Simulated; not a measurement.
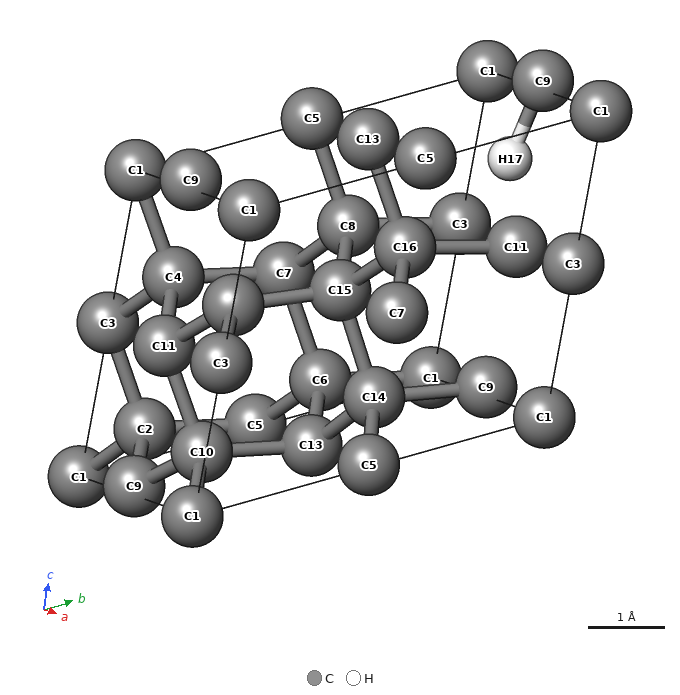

Fig. 1: The starting structure (ball-and-stick view of the cell of the calculation, seen slightly off an axis; atoms are numbered from 1 in the order of the input). An atom can appear more than once, as a periodic image.

# C₁₆H (charge +1): nudged elastic band (part 1 of 2)

System: C₁₆H (defect cell, 17 atoms in the cell, total charge +1).
Method: DFT PBE, scalar-relativistic, plane waves, PAW, PAW set soft_1, no spin polarisation.

The run did not end well. It belongs to a series of runs on one base structure; here: band between the two ends. Figures and captions count atoms from 1; the log counts them from 0 in places.

The input
```yaml
crystal:
  lattice:
    - [0.0, 3.57, 3.57]
    - [3.57, 0.0, 3.57]
    - [3.57, 3.57, 0.0]
  atoms:
    - { symbol: C, position: [-0.00603948, -0.00326839, 0.00056223] }
    - { symbol: C, position: [0.11195083, 0.12458592, 0.13017658] }
    - { symbol: C, position: [-0.00738814, -0.0015141, 0.50183848] }
    - { symbol: C, position: [0.11565322, 0.12538165, 0.62586366] }
    - { symbol: C, position: [-0.01124391, 0.49850998, 0.00657845] }
    - { symbol: C, position: [0.11482197, 0.6229071, 0.12926098] }
    - { symbol: C, position: [-0.01052283, 0.49855081, 0.50315907] }
    - { symbol: C, position: [0.11035599, 0.6228398, 0.63186319] }
    - { symbol: C, position: [0.47757419, -0.00790985, 0.03390013] }
    - { symbol: C, position: [0.62057674, 0.12455312, 0.12182093] }
    - { symbol: C, position: [0.48989478, -0.000181, 0.49148584] }
    - { symbol: C, position: [0.62658364, 0.13507019, 0.59847849] }
    - { symbol: C, position: [0.48831802, 0.49715477, 0.00471955] }
    - { symbol: C, position: [0.61436284, 0.61251624, 0.14130733] }
    - { symbol: C, position: [0.48381401, 0.49835039, 0.51083618] }
    - { symbol: C, position: [0.61591895, 0.62182767, 0.62791279] }
    - { symbol: H, position: [0.5562875, 0.90856839, 0.81673471] }
total_charge: 1
basis:
  ecutwfc: 420.0
kpoints:
  mp_grid: { grid: [3, 3, 3] }
hamiltonian:
  xc: pbe
  pseudopotentials: { kind: paw, paw: { folder: soft_1 } }
scf:
  occupations: { method: gaussian, width: 0.05 }
  lower_state_search: "off"
neb:
  images: 7
  f_tol: 0.05
  initial_path: linear
  max_iterations: 28
  optimiser: lbfgs
  final_atoms:
    - { symbol: C, position: [-0.00898764, 0.00990986, -7.643e-05] }
    - { symbol: C, position: [0.11531175, 0.13153505, 0.12863375] }
    - { symbol: C, position: [-0.00893478, 0.01068899, 0.50243449] }
    - { symbol: C, position: [0.11538709, 0.13600975, 0.6267745] }
    - { symbol: C, position: [-0.00890697, 0.504959, 0.00067597] }
    - { symbol: C, position: [0.10531055, 0.63559576, 0.12548036] }
    - { symbol: C, position: [-0.01020942, 0.50954651, 0.50347341] }
    - { symbol: C, position: [0.11436309, 0.63715776, 0.62803805] }
    - { symbol: C, position: [0.49089117, 0.01362614, 0.00076952] }
    - { symbol: C, position: [0.61705148, 0.13303865, 0.12690189] }
    - { symbol: C, position: [0.48921408, 0.01515435, 0.50250577] }
    - { symbol: C, position: [0.61791829, 0.13678323, 0.62680102] }
    - { symbol: C, position: [0.48451503, 0.49884015, -0.00995496] }
    - { symbol: C, position: [0.62781825, 0.64788837, 0.13322389] }
    - { symbol: C, position: [0.49236033, 0.51112439, 0.51254529] }
    - { symbol: C, position: [0.61717413, 0.64172934, 0.62674244] }
    - { symbol: H, position: [0.4041073, 0.57267995, 1.21446033] }
  order_check: true
```

Hardware: 1 thread of Arm Neoverse V2, 24 GiB of memory available, shared host.

Command:
```bash
dft run input.yaml --threads 1 --pin off --max-ram 3072MiB --backend cpu --events-out ev --progress --plain --runs-dir out
```

Log
```
Warning: neb: disabling space-group detection — the band's intermediate images generally break the endpoint symmetry, so no spatial operation reduces the k-mesh or symmetrises the density, except that a semilocal band can use its path's symmetry ahead of convergence; time reversal is kept, so that k and −k are solved as one point where they differ and the mesh holds both, and exact exchange and, on two spinor components, a DFT+U term hold to it where the run has them: on two components no moment then forms, and a state that bears one, which a typed moment (crystal.atoms[].spin; refused beside efield: under a hybrid functional) reaches, can lie lower, under hf by electronvolts; crystal.symmetry.detect: false (a key that needs symmetry detection or time reversal refuses this as the deck is read) with time_reversal: false beside it drops time reversal too
Engine: dft, aarch64-unknown-linux-gnu
Pseudopotentials: kind: paw
Pseudopotential: C, paw, valence charge 4, recommended cutoff 420 eV (normal), [file]
Pseudopotential: H, paw, valence charge 1, recommended cutoff 420 eV (normal), [file]
Functional definition: PBE
  parameter kappa = 0.804
  parameter beta = 0.06672455060314922
  exchange = pbe_x(kappa = kappa, mu = beta*pi^2/3)
  correlation = pbe_c(beta = beta)
NEB image 0
Crystal: 17 atoms, lattice volume = 90.999 Å³
Basis set: ecut = 420 eV, 1807 PW (Γ), exchange–correlation on 72×72×72 points (8 copies of the dense FFT grid, shifted against one another)
Bands: 49, of which v1, the nominal top of the filled ones, is band 32 counted from 1 (31 counted from 0)
Symmetry: 1 space group operations
k-points: 14 of 27 (time reversal used)
Non-local potential: C, projectors of the file, l = 0: 2, l = 1: 2, l = 2: 1
Non-local potential: H, projectors of the file, l = 0: 2, l = 1: 1
PAW form: soft (Blöchl's): semilocal exchange-correlation on the pseudo side does not see the compensation charge
PAW one-centre angular grid: C, 110 points (default); XC on 64 Gauss nodes
PAW one-centre angular grid: H, 110 points (default); XC on 64 Gauss nodes
Initial density: superposition of atomic densities (chi_scale 0.1, normalization cell, long waves kept (reshape's long-wave potential 0.04 eV rms))
Initial wavefunctions: pseudopotential atomic-orbital guess
Functional: x = pbe(κ = 0.804, μ = 0.2195149727645171), c = pbe(β = 0.06672455060314922)
SCF iter   1: F=—  HF=-4043.798553 eV  |F-HF|=—  |Δ(HF+E_count)|=         —  Δρ=1.44e-1  dr2=1.37e1  ethr=3.10e-3  ⟨swp⟩=5.7  Hψ=2917  notcnv=0  defer=71
preconditioner: auto → Resta (q_TF=auto, 2.573 Å⁻¹)  ε∞=4.3  [insulator: Δε(μ)=3.461 eV  Ē_g=17.171 eV  σ=0.050 eV  W_gap=1.00  n_scr=26 (ndim 8)  ℏωp=31.1 eV  f_vac=0.000  D(μ)=0.00/eV (n_scr^D=0)  ε∞_Penn≈4.3]
SCF iter   2: F=—  HF=-4040.175437 eV  |F-HF|=—  |Δ(HF+E_count)|=    3.62e0  Δρ=7.93e-2  dr2=4.22e0  ethr=3.10e-3  ⟨swp⟩=2.4  Hψ=1322  notcnv=0  defer=168
SCF iter   3: F=—  HF=-4038.753590 eV  |F-HF|=—  |Δ(HF+E_count)|=    1.42e0  Δρ=7.18e-3  dr2=2.24e-2  ethr=3.10e-3  ⟨swp⟩=2.4  Hψ=1041  notcnv=0  defer=168
SCF iter   4: F=—  HF=-4038.780255 eV  |F-HF|=—  |Δ(HF+E_count)|=   2.67e-2  Δρ=1.93e-3  dr2=2.57e-3  ethr=3.50e-5  ⟨swp⟩=2.2  Hψ=1324  notcnv=0  defer=169
SCF iter   5: F=—  HF=-4038.781193 eV  |F-HF|=—  |Δ(HF+E_count)|=   9.38e-4  Δρ=3.69e-4  dr2=6.81e-5  ethr=4.01e-6  ⟨swp⟩=2.0  Hψ=965  notcnv=0  defer=169
SCF iter   6: F=—  HF=-4038.781290 eV  |F-HF|=—  |Δ(HF+E_count)|=   9.75e-5  Δρ=8.02e-5  dr2=3.40e-6  ethr=1.06e-7  ⟨swp⟩=2.0  Hψ=973  notcnv=0  defer=169
SCF iter   7: F=—  HF=-4038.781293 eV  |F-HF|=—  |Δ(HF+E_count)|=   2.99e-6  Δρ=1.66e-5  dr2=1.66e-7  ethr=5.32e-9  ⟨swp⟩=2.0  Hψ=965  notcnv=0  defer=169
SCF iter   8: F=-4038.781293 eV  HF=-4038.781293 eV  |F-HF|=4.50e-9  |Δ(HF+E_count)|=   1.03e-7  Δρ=2.76e-6  dr2=5.11e-9  ethr=1.56e-10  ⟨swp⟩=4.0  Hψ=1867  notcnv=0
SCF 1 converged in 8 iterations: F = -4038.781293 eV  dr2 = 5.11e-9
  greatest PAW one-centre occupation: 0.657 electrons in one spin orbital (limit 2), on the C atom at site 8 (counted from 0), in its partial waves of l = 0
NSCF: frozen V_eff on 14 k-points
NEB image 8
SCF iter   1: F=—  HF=-4043.798973 eV  |F-HF|=—  |Δ(HF+E_count)|=         —  Δρ=1.44e-1  dr2=1.37e1  ethr=3.10e-3  ⟨swp⟩=5.8  Hψ=2922  notcnv=0  defer=70
preconditioner: auto → Resta (q_TF=auto, 2.573 Å⁻¹)  ε∞=4.3  [insulator: Δε(μ)=3.454 eV  Ē_g=17.171 eV  σ=0.050 eV  W_gap=1.00  n_scr=26 (ndim 8)  ℏωp=31.1 eV  f_vac=0.000  D(μ)=0.00/eV (n_scr^D=0)  ε∞_Penn≈4.3]
SCF iter   2: F=—  HF=-4040.175931 eV  |F-HF|=—  |Δ(HF+E_count)|=    3.62e0  Δρ=7.93e-2  dr2=4.22e0  ethr=3.10e-3  ⟨swp⟩=2.4  Hψ=1322  notcnv=0  defer=168
SCF iter   3: F=—  HF=-4038.753705 eV  |F-HF|=—  |Δ(HF+E_count)|=    1.42e0  Δρ=7.17e-3  dr2=2.23e-2  ethr=3.10e-3  ⟨swp⟩=2.3  Hψ=1040  notcnv=0  defer=168
SCF iter   4: F=—  HF=-4038.780398 eV  |F-HF|=—  |Δ(HF+E_count)|=   2.67e-2  Δρ=1.91e-3  dr2=2.52e-3  ethr=3.49e-5  ⟨swp⟩=2.2  Hψ=1324  notcnv=0  defer=169
SCF iter   5: F=—  HF=-4038.781308 eV  |F-HF|=—  |Δ(HF+E_count)|=   9.10e-4  Δρ=3.69e-4  dr2=6.78e-5  ethr=3.93e-6  ⟨swp⟩=2.0  Hψ=965  notcnv=0  defer=169
SCF iter   6: F=—  HF=-4038.781411 eV  |F-HF|=—  |Δ(HF+E_count)|=   1.03e-4  Δρ=7.90e-5  dr2=3.20e-6  ethr=1.06e-7  ⟨swp⟩=2.0  Hψ=973  notcnv=0  defer=169
SCF iter   7: F=—  HF=-4038.781415 eV  |F-HF|=—  |Δ(HF+E_count)|=   3.11e-6  Δρ=1.63e-5  dr2=1.67e-7  ethr=5.00e-9  ⟨swp⟩=2.0  Hψ=965  notcnv=0  defer=169
SCF iter   8: F=-4038.781415 eV  HF=-4038.781415 eV  |F-HF|=4.36e-9  |Δ(HF+E_count)|=   9.16e-8  Δρ=2.69e-6  dr2=4.85e-9  ethr=1.56e-10  ⟨swp⟩=4.0  Hψ=1844  notcnv=0
SCF 2 converged in 8 iterations: F = -4038.781415 eV  dr2 = 4.85e-9
  greatest PAW one-centre occupation: 0.657 electrons in one spin orbital (limit 2), on the C atom at site 13 (counted from 0), in its partial waves of l = 0
NSCF: frozen V_eff on 14 k-points
NEB end point (image 0): max|allowed force component| = 2.685e-2 eV/Å (the criterion of neb.relax_end_points is 1.000e-2)
NEB end point (image 8): max|allowed force component| = 1.068e-2 eV/Å (the criterion of neb.relax_end_points is 1.000e-2)
NEB image 1
SCF iter   1: F=—  HF=-4043.541836 eV  |F-HF|=—  |Δ(HF+E_count)|=         —  Δρ=1.44e-1  dr2=1.36e1  ethr=3.10e-3  ⟨swp⟩=5.7  Hψ=2956  notcnv=0  defer=70
preconditioner: auto → Resta (q_TF=auto, 2.573 Å⁻¹)  ε∞=4.3  [insulator: Δε(μ)=3.298 eV  Ē_g=17.149 eV  σ=0.050 eV  W_gap=1.00  n_scr=26 (ndim 8)  ℏωp=31.1 eV  f_vac=0.000  D(μ)=0.00/eV (n_scr^D=0)  ε∞_Penn≈4.3]
SCF iter   2: F=—  HF=-4039.922917 eV  |F-HF|=—  |Δ(HF+E_count)|=    3.62e0  Δρ=7.88e-2  dr2=4.17e0  ethr=3.10e-3  ⟨swp⟩=2.2  Hψ=1333  notcnv=0  defer=159
SCF iter   3: F=—  HF=-4038.515707 eV  |F-HF|=—  |Δ(HF+E_count)|=    1.41e0  Δρ=7.51e-3  dr2=2.74e-2  ethr=3.10e-3  ⟨swp⟩=2.4  Hψ=1069  notcnv=0  defer=159
SCF iter   4: F=—  HF=-4038.540277 eV  |F-HF|=—  |Δ(HF+E_count)|=   2.46e-2  Δρ=2.55e-3  dr2=4.34e-3  ethr=4.28e-5  ⟨swp⟩=2.0  Hψ=1295  notcnv=0  defer=163
SCF iter   5: F=—  HF=-4038.541971 eV  |F-HF|=—  |Δ(HF+E_count)|=   1.69e-3  Δρ=4.46e-4  dr2=8.78e-5  ethr=6.79e-6  ⟨swp⟩=2.0  Hψ=971  notcnv=0  defer=163
SCF iter   6: F=—  HF=-4038.542119 eV  |F-HF|=—  |Δ(HF+E_count)|=   1.48e-4  Δρ=1.16e-4  dr2=7.81e-6  ethr=1.37e-7  ⟨swp⟩=2.0  Hψ=979  notcnv=0  defer=163
[...]
  greatest PAW one-centre occupation: 0.654 electrons in one spin orbital (limit 2), on the C atom at site 8 (counted from 0), in its partial waves of l = 0
NEB image 2
preconditioner: auto → Resta (q_TF=auto, 2.573 Å⁻¹)  ε∞=4.3  [insulator: Δε(μ)=3.046 eV  Ē_g=17.162 eV  σ=0.050 eV  W_gap=1.00  n_scr=26 (ndim 8)  ℏωp=31.1 eV  f_vac=0.000  D(μ)=0.00/eV (n_scr^D=0)  ε∞_Penn≈4.3]
  greatest PAW one-centre occupation: 0.651 electrons in one spin orbital (limit 2), on the C atom at site 8 (counted from 0), in its partial waves of l = 0
NEB image 3
preconditioner: auto → Resta (q_TF=auto, 2.573 Å⁻¹)  ε∞=4.3  [insulator: Δε(μ)=3.363 eV  Ē_g=17.201 eV  σ=0.050 eV  W_gap=1.00  n_scr=26 (ndim 8)  ℏωp=31.1 eV  f_vac=0.000  D(μ)=0.00/eV (n_scr^D=0)  ε∞_Penn≈4.3]
NEB image 4
preconditioner: auto → Resta (q_TF=auto, 2.573 Å⁻¹)  ε∞=4.3  [insulator: Δε(μ)=3.371 eV  Ē_g=17.238 eV  σ=0.050 eV  W_gap=1.00  n_scr=26 (ndim 8)  ℏωp=31.1 eV  f_vac=0.000  D(μ)=0.00/eV (n_scr^D=0)  ε∞_Penn≈4.3]
  greatest PAW one-centre occupation: 0.668 electrons in one spin orbital (limit 2), on the C atom at site 13 (counted from 0), in its partial waves of l = 0
NEB image 5
preconditioner: auto → Resta (q_TF=auto, 2.573 Å⁻¹)  ε∞=4.3  [insulator: Δε(μ)=3.292 eV  Ē_g=17.257 eV  σ=0.050 eV  W_gap=1.00  n_scr=26 (ndim 8)  ℏωp=31.1 eV  f_vac=0.000  D(μ)=0.00/eV (n_scr^D=0)  ε∞_Penn≈4.3]
  greatest PAW one-centre occupation: 0.675 electrons in one spin orbital (limit 2), on the C atom at site 13 (counted from 0), in its partial waves of l = 0
NEB image 6
preconditioner: auto → Resta (q_TF=auto, 2.573 Å⁻¹)  ε∞=4.3  [insulator: Δε(μ)=3.127 eV  Ē_g=17.254 eV  σ=0.050 eV  W_gap=1.00  n_scr=26 (ndim 8)  ℏωp=31.1 eV  f_vac=0.000  D(μ)=0.00/eV (n_scr^D=0)  ε∞_Penn≈4.3]
  greatest PAW one-centre occupation: 0.674 electrons in one spin orbital (limit 2), on the C atom at site 13 (counted from 0), in its partial waves of l = 0
NEB image 7
preconditioner: auto → Resta (q_TF=auto, 2.573 Å⁻¹)  ε∞=4.3  [insulator: Δε(μ)=3.304 eV  Ē_g=17.226 eV  σ=0.050 eV  W_gap=1.00  n_scr=26 (ndim 8)  ℏωp=31.1 eV  f_vac=0.000  D(μ)=0.00/eV (n_scr^D=0)  ε∞_Penn≈4.3]
  greatest PAW one-centre occupation: 0.665 electrons in one spin orbital (limit 2), on the C atom at site 13 (counted from 0), in its partial waves of l = 0
NEB iter   1: max|band force component| = 1.295e1 eV/Å  barrier→ = 1.6101 eV  barrier← = 1.6102 eV  Δτ_max = 0.1965 Å  (72 SCF iters)
NEB image 1
Initial density: handed on by an earlier stage of this run
Initial wavefunctions: those handed on with the density
preconditioner: auto → Resta (q_TF=auto, 2.573 Å⁻¹)  ε∞=4.4  [insulator: Δε(μ)=2.483 eV  Ē_g=16.992 eV  σ=0.050 eV  W_gap=1.00  n_scr=26 (ndim 8)  ℏωp=31.1 eV  f_vac=0.000  D(μ)=0.00/eV (n_scr^D=0)  ε∞_Penn≈4.4]
  greatest PAW one-centre occupation: 0.652 electrons in one spin orbital (limit 2), on the C atom at site 8 (counted from 0), in its partial waves of l = 0
NEB image 2
preconditioner: auto → Resta (q_TF=auto, 2.573 Å⁻¹)  ε∞=4.4  [insulator: Δε(μ)=2.463 eV  Ē_g=16.996 eV  σ=0.050 eV  W_gap=1.00  n_scr=26 (ndim 8)  ℏωp=31.1 eV  f_vac=0.000  D(μ)=0.00/eV (n_scr^D=0)  ε∞_Penn≈4.4]
  greatest PAW one-centre occupation: 0.649 electrons in one spin orbital (limit 2), on the C atom at site 8 (counted from 0), in its partial waves of l = 0
NEB image 3
preconditioner: auto → Resta (q_TF=auto, 2.573 Å⁻¹)  ε∞=4.4  [insulator: Δε(μ)=2.756 eV  Ē_g=17.007 eV  σ=0.050 eV  W_gap=1.00  n_scr=26 (ndim 8)  ℏωp=31.1 eV  f_vac=0.000  D(μ)=0.00/eV (n_scr^D=0)  ε∞_Penn≈4.4]
  greatest PAW one-centre occupation: 0.655 electrons in one spin orbital (limit 2), on the C atom at site 13 (counted from 0), in its partial waves of l = 0
NEB image 4
preconditioner: auto → Resta (q_TF=auto, 2.573 Å⁻¹)  ε∞=4.4  [insulator: Δε(μ)=2.365 eV  Ē_g=16.988 eV  σ=0.050 eV  W_gap=1.00  n_scr=26 (ndim 8)  ℏωp=31.1 eV  f_vac=0.000  D(μ)=0.00/eV (n_scr^D=0)  ε∞_Penn≈4.4]
  greatest PAW one-centre occupation: 0.664 electrons in one spin orbital (limit 2), on the C atom at site 13 (counted from 0), in its partial waves of l = 0
NEB image 5
preconditioner: auto → Resta (q_TF=auto, 2.573 Å⁻¹)  ε∞=4.4  [insulator: Δε(μ)=1.605 eV  Ē_g=16.987 eV  σ=0.050 eV  W_gap=1.00  n_scr=26 (ndim 8)  ℏωp=31.1 eV  f_vac=0.000  D(μ)=0.00/eV (n_scr^D=0)  ε∞_Penn≈4.4]
  greatest PAW one-centre occupation: 0.671 electrons in one spin orbital (limit 2), on the C atom at site 13 (counted from 0), in its partial waves of l = 0
NEB image 6
preconditioner: auto → Resta (q_TF=auto, 2.573 Å⁻¹)  ε∞=4.3  [insulator: Δε(μ)=1.576 eV  Ē_g=17.025 eV  σ=0.050 eV  W_gap=1.00  n_scr=26 (ndim 8)  ℏωp=31.1 eV  f_vac=0.000  D(μ)=0.00/eV (n_scr^D=0)  ε∞_Penn≈4.3]
  greatest PAW one-centre occupation: 0.670 electrons in one spin orbital (limit 2), on the C atom at site 13 (counted from 0), in its partial waves of l = 0
NEB image 7
preconditioner: auto → Resta (q_TF=auto, 2.573 Å⁻¹)  ε∞=4.3  [insulator: Δε(μ)=2.010 eV  Ē_g=17.044 eV  σ=0.050 eV  W_gap=1.00  n_scr=26 (ndim 8)  ℏωp=31.1 eV  f_vac=0.000  D(μ)=0.00/eV (n_scr^D=0)  ε∞_Penn≈4.3]
NEB iter   2: max|band force component| = 5.829e0 eV/Å  barrier→ = 0.4926 eV  barrier← = 0.4927 eV  Δτ_max = 0.0563 Å  (46 SCF iters)
[... from here on the SCF iterations and repeated set-up lines of each step are left out, up to the last step ...]
NEB image 1
NEB image 2
NEB image 3
NEB image 4
NEB image 5
NEB image 6
NEB image 7
NEB iter   3: max|band force component| = 3.009e0 eV/Å  barrier→ = 0.1591 eV  barrier← = 0.1592 eV  Δτ_max = 0.0609 Å  (39 SCF iters)
NEB image 1
NEB image 2
NEB image 3
NEB image 4
NEB image 5
NEB image 6
NEB image 7
NEB iter   4: max|band force component| = 6.840e-1 eV/Å  barrier→ = 0.1012 eV  barrier← = 0.1013 eV  Δτ_max = 0.0142 Å  (40 SCF iters)
NEB image 1
NEB image 2
NEB image 3
NEB image 4
NEB image 5
NEB image 6
NEB image 7
NEB iter   5: max|band force component| = 5.021e-1 eV/Å  barrier→ = 0.0903 eV  barrier← = 0.0904 eV  Δτ_max = 0.0379 Å  (35 SCF iters)
NEB image 1
NEB image 2
NEB image 3
NEB image 4
NEB image 5
NEB image 6
NEB image 7
NEB iter   6: max|band force component| = 6.347e-1 eV/Å  barrier→ = 0.0761 eV  barrier← = 0.0762 eV  Δτ_max = 0.0091 Å  (41 SCF iters)
NEB image 1
NEB image 2
NEB image 3
NEB image 4
NEB image 5
NEB image 6
NEB image 7
NEB iter   7: max|band force component| = 3.131e-1 eV/Å  barrier→ = 0.0735 eV  barrier← = 0.0737 eV  CI = image 1  Δτ_max = 0.0047 Å  (30 SCF iters)
NEB image 1
NEB image 2
NEB image 3
NEB image 4
NEB image 5
NEB image 6
NEB image 7
NEB iter   8: max|band force component| = 2.872e-1 eV/Å  barrier→ = 0.0721 eV  barrier← = 0.0722 eV  CI = image 1  Δτ_max = 0.0406 Å  (28 SCF iters)
NEB image 1
NEB image 2
NEB image 3
NEB image 4
NEB image 5
NEB image 6
NEB image 7
NEB iter   9: max|band force component| = 1.927e-1 eV/Å  barrier→ = 0.0631 eV  barrier← = 0.0633 eV  CI = image 1  Δτ_max = 0.0390 Å  (35 SCF iters)
NEB image 1
NEB image 2
NEB image 3
NEB image 4
NEB image 5
NEB image 6
NEB image 7
NEB iter  10: max|band force component| = 4.616e-1 eV/Å  barrier→ = 0.0544 eV  barrier← = 0.0545 eV  CI = image 1  Δτ_max = 0.0071 Å  (35 SCF iters)
NEB image 1
NEB image 2
NEB image 3
NEB image 4
NEB image 5
NEB image 6
NEB image 7
NEB iter  11: max|band force component| = 1.863e-1 eV/Å  barrier→ = 0.0535 eV  barrier← = 0.0536 eV  CI = image 1  Δτ_max = 0.0029 Å  (31 SCF iters)
NEB image 1
NEB image 2
NEB image 3
NEB image 4
NEB image 5
NEB image 6
NEB image 7
```

Time and hardware: the PBE path search behind this (17 atoms in its input) lasted 13 min of wall time on one thread of Arm Neoverse V2. The machine was shared with other jobs. The program was a development build.
